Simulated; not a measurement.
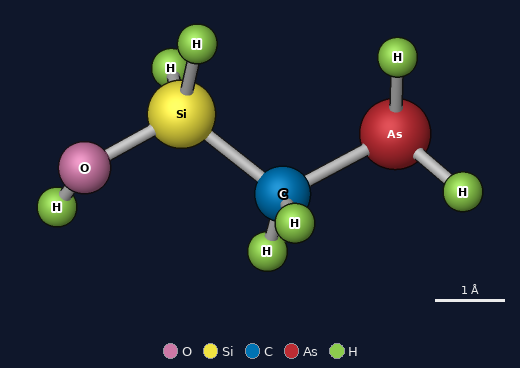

The starting structure (ball-and-stick view, seen on its broad side).

**Nudged elastic band, with input and output: CH$_{7}$AsOSi (part 1 of 2)**

System: CH$_{7}$AsOSi.
Method: RKS PBE0/def2-SVP.

The run did not end well. One setting was made poor on purpose. It belongs to a series of runs on one base structure; here: band between the two ends.

The input:
```yaml
crystal:
  periodic: [false, false, false]
  atoms:
    - { symbol: O, position_ang: [-1.270718, 2.116726, 0.488674] }
    - { symbol: Si, position_ang: [0.028796, 1.069612, 0.483798] }
    - { symbol: C, position_ang: [-0.317975, -0.509482, -0.472116] }
    - { symbol: As, position_ang: [1.283266, -1.671749, -0.6477] }
    - { symbol: H, position_ang: [-1.463447, 2.576816, -0.332378] }
    - { symbol: H, position_ang: [0.279871, 0.737858, 1.913308] }
    - { symbol: H, position_ang: [1.240619, 1.728067, -0.105387] }
    - { symbol: H, position_ang: [-1.145367, -1.052661, 0.009229] }
    - { symbol: H, position_ang: [-0.633617, -0.259909, -1.498842] }
    - { symbol: H, position_ang: [0.518864, -2.993527, -0.671161] }
    - { symbol: H, position_ang: [1.54521, -1.79865, 0.853075] }
basis:
  gaussian: { orbitals: def2-SVP }
hamiltonian:
  xc: pbe0
neb:
  order_check: false
  images: 5
  f_tol: 0.05
  max_iterations: 60
  initial_path: linear
  final_atoms:
    - { symbol: O, position_ang: [-1.30880045, 1.84923368, 0.91052797] }
    - { symbol: Si, position_ang: [0.18525624, 1.34506846, 0.32105103] }
    - { symbol: C, position_ang: [0.24416362, -0.06109072, -0.82507336] }
    - { symbol: As, position_ang: [0.2331061, -1.73918421, -0.19315401] }
    - { symbol: H, position_ang: [-1.91914213, 2.17381382, 0.24191971] }
    - { symbol: H, position_ang: [0.90309696, 0.9712019, 1.57916879] }
    - { symbol: H, position_ang: [0.84029689, 2.51453461, -0.35241944] }
    - { symbol: H, position_ang: [1.16483806, -2.73760823, -0.85878588] }
    - { symbol: H, position_ang: [0.09388892, 0.01979333, -1.90618499] }
    - { symbol: H, position_ang: [-1.0175265, -2.62847211, -0.14755321] }
    - { symbol: H, position_ang: [0.6463243, -1.76418954, 1.25100339] }
```

Launched with:
```bash
dft run input.yaml --threads 2 --pin off --max-ram 3072MiB --backend cpu --events-out ev --progress --plain --runs-dir out
```

What the program printed:
```
Engine: dft, x86_64-unknown-linux-gnu
Functional definition: PBE0
  parameter a = 0.25
  parameter kappa = 0.804
  parameter beta = 0.06672455060314922
  exchange = (1 - a)*pbe_x(kappa = kappa, mu = beta*pi^2/3) + a*exact_x
  correlation = pbe_c(beta = beta)
1192 factors; integrals over basis functions are off by at most 5.7e-4 eV
mean field evaluation 1: about -71884.7036 eV, gradient 5.7e1 eV
mean field evaluation 2: about -71877.3150 eV, gradient 8.1e1 eV
mean field evaluation 4: about -71891.2418 eV, gradient 4.0e0 eV
mean field evaluation 8: about -71891.2850 eV, gradient 1.1e-1 eV
mean field evaluation 16: about -71891.2850 eV, gradient 6.4e-5 eV
mean field -71891.28503325 eV, -2641.9559953087 hartree, gradient 6.4e-5 eV, S^2 0.000000; 0 other end points of the search recorded, 0 dependent functions left out
the calculation of the forces begins
reference -71891.28505978 eV, -2641.9559962836 hartree; 34, 34 occupied and 79, 79 virtual orbitals, 1192 factors
1192 factors; integrals over basis functions are off by at most 6.8e-4 eV
mean field evaluation 32: about -71888.9806 eV, gradient 5.2e-5 eV
mean field -71888.98058835 eV, -2641.8713085208 hartree, gradient 5.2e-5 eV, S^2 0.000000; 0 other end points of the search recorded, 0 dependent functions left out
[... from here on the field's lines of each further geometry are left out, up to the last ...]
NEB iter   1: max|band force component| = 4.048e0 eV/Å  barrier→ = 5.3332 eV  barrier← = 3.0288 eV  Δτ_max = 0.2000 Å  (184 SCF iters)
NEB iter   2: max|band force component| = 2.946e0 eV/Å  barrier→ = 4.5325 eV  barrier← = 2.2280 eV  Δτ_max = 0.2000 Å  (145 SCF iters)
NEB iter   3: max|band force component| = 4.243e0 eV/Å  barrier→ = 4.2009 eV  barrier← = 1.8964 eV  Δτ_max = 0.1012 Å  (141 SCF iters)
NEB iter   4: max|band force component| = 1.520e0 eV/Å  barrier→ = 3.8955 eV  barrier← = 1.5910 eV  Δτ_max = 0.2000 Å  (136 SCF iters)
NEB iter   5: max|band force component| = 1.244e0 eV/Å  barrier→ = 3.1121 eV  barrier← = 0.8077 eV  Δτ_max = 0.2000 Å  (134 SCF iters)
NEB iter   6: max|band force component| = 7.356e-1 eV/Å  barrier→ = 2.9422 eV  barrier← = 0.6377 eV  Δτ_max = 0.2000 Å  (134 SCF iters)
NEB iter   7: max|band force component| = 7.975e-1 eV/Å  barrier→ = 2.7483 eV  barrier← = 0.4438 eV  CI = image 4  Δτ_max = 0.1969 Å  (133 SCF iters)
NEB iter   8: max|band force component| = 1.299e0 eV/Å  barrier→ = 2.8875 eV  barrier← = 0.5830 eV  CI = image 4  Δτ_max = 0.0992 Å  (137 SCF iters)
NEB iter   9: max|band force component| = 1.157e0 eV/Å  barrier→ = 2.9095 eV  barrier← = 0.6050 eV  CI = image 4  Δτ_max = 0.1976 Å  (124 SCF iters)
NEB iter  10: max|band force component| = 1.334e0 eV/Å  barrier→ = 2.9489 eV  barrier← = 0.6445 eV  CI = image 4  Δτ_max = 0.1985 Å  (136 SCF iters)
NEB iter  11: max|band force component| = 1.519e0 eV/Å  barrier→ = 2.9942 eV  barrier← = 0.6898 eV  CI = image 4  Δτ_max = 0.1992 Å  (135 SCF iters)
NEB iter  12: max|band force component| = 1.799e0 eV/Å  barrier→ = 3.0108 eV  barrier← = 0.7063 eV  CI = image 4  Δτ_max = 0.1989 Å  (134 SCF iters)
NEB iter  13: max|band force component| = 1.988e0 eV/Å  barrier→ = 3.0997 eV  barrier← = 0.7952 eV  CI = image 4  Δτ_max = 0.2000 Å  (137 SCF iters)
NEB iter  14: max|band force component| = 2.131e0 eV/Å  barrier→ = 3.5623 eV  barrier← = 1.2578 eV  CI = image 4  Δτ_max = 0.1957 Å  (135 SCF iters)
NEB iter  15: max|band force component| = 2.295e0 eV/Å  barrier→ = 3.4448 eV  barrier← = 1.1403 eV  CI = image 4  Δτ_max = 0.1998 Å  (131 SCF iters)
NEB iter  16: max|band force component| = 2.230e0 eV/Å  barrier→ = 3.1155 eV  barrier← = 0.8110 eV  CI = image 4  Δτ_max = 0.2000 Å  (133 SCF iters)
NEB iter  17: max|band force component| = 1.898e0 eV/Å  barrier→ = 2.8383 eV  barrier← = 0.5339 eV  CI = image 4  Δτ_max = 0.2000 Å  (130 SCF iters)
NEB iter  18: max|band force component| = 1.941e0 eV/Å  barrier→ = 2.7851 eV  barrier← = 0.4806 eV  CI = image 4  Δτ_max = 0.2000 Å  (131 SCF iters)
NEB iter  19: max|band force component| = 1.742e0 eV/Å  barrier→ = 2.6999 eV  barrier← = 0.3955 eV  CI = image 4  Δτ_max = 0.1999 Å  (126 SCF iters)
NEB iter  20: max|band force component| = 1.811e0 eV/Å  barrier→ = 2.7015 eV  barrier← = 0.3971 eV  CI = image 4  Δτ_max = 0.2000 Å  (135 SCF iters)
NEB iter  21: max|band force component| = 1.430e0 eV/Å  barrier→ = 2.6224 eV  barrier← = 0.3179 eV  CI = image 4  Δτ_max = 0.1992 Å  (132 SCF iters)
NEB iter  22: max|band force component| = 1.111e0 eV/Å  barrier→ = 2.5628 eV  barrier← = 0.2583 eV  CI = image 4  Δτ_max = 0.2000 Å  (132 SCF iters)
NEB iter  23: max|band force component| = 7.557e-1 eV/Å  barrier→ = 2.5101 eV  barrier← = 0.2057 eV  CI = image 4  Δτ_max = 0.1987 Å  (131 SCF iters)
NEB iter  24: max|band force component| = 1.024e0 eV/Å  barrier→ = 2.5767 eV  barrier← = 0.2723 eV  CI = image 4  Δτ_max = 0.2000 Å  (134 SCF iters)
NEB iter  25: max|band force component| = 7.612e-1 eV/Å  barrier→ = 2.5894 eV  barrier← = 0.2850 eV  CI = image 4  Δτ_max = 0.1912 Å  (129 SCF iters)
NEB iter  26: max|band force component| = 6.287e-1 eV/Å  barrier→ = 2.6143 eV  barrier← = 0.3099 eV  CI = image 4  Δτ_max = 0.1297 Å  (132 SCF iters)
NEB iter  27: max|band force component| = 6.327e-1 eV/Å  barrier→ = 2.6446 eV  barrier← = 0.3402 eV  CI = image 4  Δτ_max = 0.1439 Å  (124 SCF iters)
NEB iter  28: max|band force component| = 6.782e-1 eV/Å  barrier→ = 2.6648 eV  barrier← = 0.3604 eV  CI = image 4  Δτ_max = 0.2000 Å  (127 SCF iters)
NEB iter  29: max|band force component| = 8.416e-1 eV/Å  barrier→ = 2.6431 eV  barrier← = 0.3387 eV  CI = image 4  Δτ_max = 0.2000 Å  (130 SCF iters)
NEB iter  30: max|band force component| = 1.198e0 eV/Å  barrier→ = 2.7010 eV  barrier← = 0.3966 eV  CI = image 4  Δτ_max = 0.1004 Å  (134 SCF iters)
NEB iter  31: max|band force component| = 1.102e0 eV/Å  barrier→ = 2.6460 eV  barrier← = 0.3416 eV  CI = image 4  Δτ_max = 0.2000 Å  (126 SCF iters)
NEB iter  32: max|band force component| = 1.205e0 eV/Å  barrier→ = 2.6004 eV  barrier← = 0.2959 eV  CI = image 4  Δτ_max = 0.2000 Å  (129 SCF iters)
NEB iter  33: max|band force component| = 1.115e0 eV/Å  barrier→ = 2.5292 eV  barrier← = 0.2247 eV  CI = image 4  Δτ_max = 0.1999 Å  (128 SCF iters)
NEB iter  34: max|band force component| = 9.229e-1 eV/Å  barrier→ = 2.4756 eV  barrier← = 0.1711 eV  CI = image 4  Δτ_max = 0.1998 Å  (125 SCF iters)
NEB iter  35: max|band force component| = 7.343e-1 eV/Å  barrier→ = 2.4509 eV  barrier← = 0.1464 eV  CI = image 4  Δτ_max = 0.1979 Å  (131 SCF iters)
NEB iter  36: max|band force component| = 8.325e-1 eV/Å  barrier→ = 2.5032 eV  barrier← = 0.1988 eV  CI = image 4  Δτ_max = 0.2000 Å  (132 SCF iters)
NEB iter  37: max|band force component| = 7.007e-1 eV/Å  barrier→ = 2.4644 eV  barrier← = 0.1600 eV  CI = image 4  Δτ_max = 0.1998 Å  (135 SCF iters)
NEB iter  38: max|band force component| = 6.418e-1 eV/Å  barrier→ = 2.4910 eV  barrier← = 0.1865 eV  CI = image 4  Δτ_max = 0.1987 Å  (136 SCF iters)
NEB iter  39: max|band force component| = 5.392e-1 eV/Å  barrier→ = 2.4984 eV  barrier← = 0.1940 eV  CI = image 4  Δτ_max = 0.1986 Å  (133 SCF iters)
NEB iter  40: max|band force component| = 4.832e-1 eV/Å  barrier→ = 2.4929 eV  barrier← = 0.1885 eV  CI = image 4  Δτ_max = 0.1984 Å  (131 SCF iters)
NEB iter  41: max|band force component| = 5.395e-1 eV/Å  barrier→ = 2.4815 eV  barrier← = 0.1770 eV  CI = image 4  Δτ_max = 0.1982 Å  (137 SCF iters)
NEB iter  42: max|band force component| = 5.919e-1 eV/Å  barrier→ = 2.4776 eV  barrier← = 0.1731 eV  CI = image 4  Δτ_max = 0.1999 Å  (134 SCF iters)
NEB iter  43: max|band force component| = 4.889e-1 eV/Å  barrier→ = 2.4784 eV  barrier← = 0.1740 eV  CI = image 4  Δτ_max = 0.2000 Å  (136 SCF iters)
NEB iter  44: max|band force component| = 4.311e-1 eV/Å  barrier→ = 2.4595 eV  barrier← = 0.1550 eV  CI = image 4  Δτ_max = 0.0999 Å  (129 SCF iters)
NEB iter  45: max|band force component| = 4.819e-1 eV/Å  barrier→ = 2.4429 eV  barrier← = 0.1384 eV  CI = image 4  Δτ_max = 0.1000 Å  (126 SCF iters)
NEB iter  46: max|band force component| = 4.605e-1 eV/Å  barrier→ = 2.4254 eV  barrier← = 0.1209 eV  CI = image 4  Δτ_max = 0.1007 Å  (125 SCF iters)
NEB iter  47: max|band force component| = 4.332e-1 eV/Å  barrier→ = 2.4021 eV  barrier← = 0.0976 eV  CI = image 4  Δτ_max = 0.1992 Å  (126 SCF iters)
NEB iter  48: max|band force component| = 1.662e0 eV/Å  barrier→ = 2.3894 eV  barrier← = 0.0850 eV  CI = image 5  Δτ_max = 0.2000 Å  (126 SCF iters)
NEB iter  49: max|band force component| = 4.393e-1 eV/Å  barrier→ = 2.4195 eV  barrier← = 0.1150 eV  CI = image 5  Δτ_max = 0.1995 Å  (129 SCF iters)
NEB iter  50: max|band force component| = 1.817e-1 eV/Å  barrier→ = 2.4360 eV  barrier← = 0.1316 eV  CI = image 5  Δτ_max = 0.1990 Å  (124 SCF iters)
NEB iter  51: max|band force component| = 1.994e-1 eV/Å  barrier→ = 2.4467 eV  barrier← = 0.1422 eV  CI = image 5  Δτ_max = 0.1279 Å  (129 SCF iters)
NEB iter  52: max|band force component| = 2.159e-1 eV/Å  barrier→ = 2.4360 eV  barrier← = 0.1316 eV  CI = image 5  Δτ_max = 0.0640 Å  (127 SCF iters)
NEB iter  53: max|band force component| = 2.230e-1 eV/Å  barrier→ = 2.4345 eV  barrier← = 0.1301 eV  CI = image 5  Δτ_max = 0.0613 Å  (117 SCF iters)
NEB iter  54: max|band force component| = 2.016e-1 eV/Å  barrier→ = 2.4240 eV  barrier← = 0.1195 eV  CI = image 5  Δτ_max = 0.1278 Å  (123 SCF iters)
NEB iter  55: max|band force component| = 1.925e-1 eV/Å  barrier→ = 2.4176 eV  barrier← = 0.1131 eV  CI = image 5  Δτ_max = 0.0668 Å  (127 SCF iters)
NEB iter  56: max|band force component| = 1.272e-1 eV/Å  barrier→ = 2.4100 eV  barrier← = 0.1055 eV  CI = image 5  Δτ_max = 0.0331 Å  (121 SCF iters)
NEB iter  57: max|band force component| = 7.880e-2 eV/Å  barrier→ = 2.4082 eV  barrier← = 0.1037 eV  CI = image 5  Δτ_max = 0.0496 Å  (127 SCF iters)
NEB iter  58: max|band force component| = 6.401e-2 eV/Å  barrier→ = 2.4074 eV  barrier← = 0.1029 eV  CI = image 5  Δτ_max = 0.1750 Å  (126 SCF iters)
NEB iter  59: max|band force component| = 8.243e-2 eV/Å  barrier→ = 2.4069 eV  barrier← = 0.1025 eV  CI = image 5  Δτ_max = 0.0878 Å  (128 SCF iters)
the calculation of the forces begins
reference -71888.94511487 eV, -2641.8700048945 hartree; 34, 34 occupied and 79, 79 virtual orbitals, 1192 factors
these checks for a lower state are left out or cut short: starts, cluster_reference, orbital_swaps, neighbouring_geometries, increment
1192 factors; integrals over basis functions are off by at most 8.2e-4 eV
mean field -71888.87826062 eV, -2641.8675480458 hartree, gradient 1.3e-5 eV, S^2 0.000000; 0 other end points of the search recorded, 0 dependent functions left out
the calculation of the forces begins
reference -71888.87828888 eV, -2641.8675490844 hartree; 34, 34 occupied and 79, 79 virtual orbitals, 1192 factors
NEB iter  60: max|band force component| = 1.102e-1 eV/Å  barrier→ = 2.4068 eV  barrier← = 0.1023 eV  CI = image 5  Δτ_max = 0.0443 Å  (121 SCF iters)
```

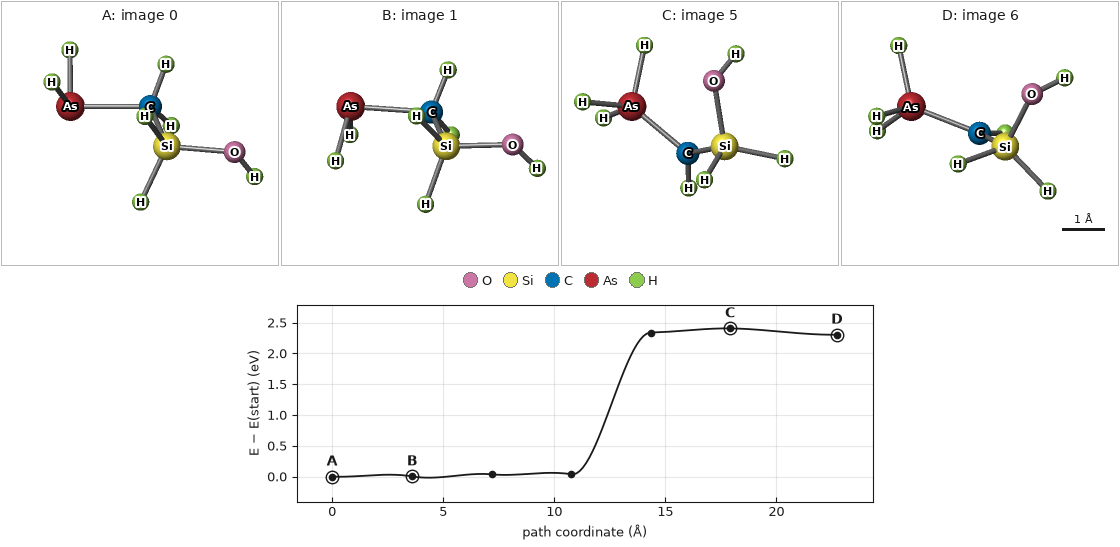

Images of the last band (counted from 0; ball-and-stick, seen at a tilt) above the energy along the path; the line is a cubic interpolation that uses the forces. The highest image is number 5, 2.407 eV above the start and 0.102 eV above the end (the climbing image); the end lies 2.304 eV above the start. The path is 22.74 Å long. The band had not converged after 60 iterations.

The PBE0/def2-SVP path search behind this (11 atoms in its input) lasted 11 min of wall time on 2 threads of Intel Xeon Platinum 8488C (Sapphire Rapids), with a peak memory of 0.29 GiB. The host was shared with other jobs. The program was a development build.
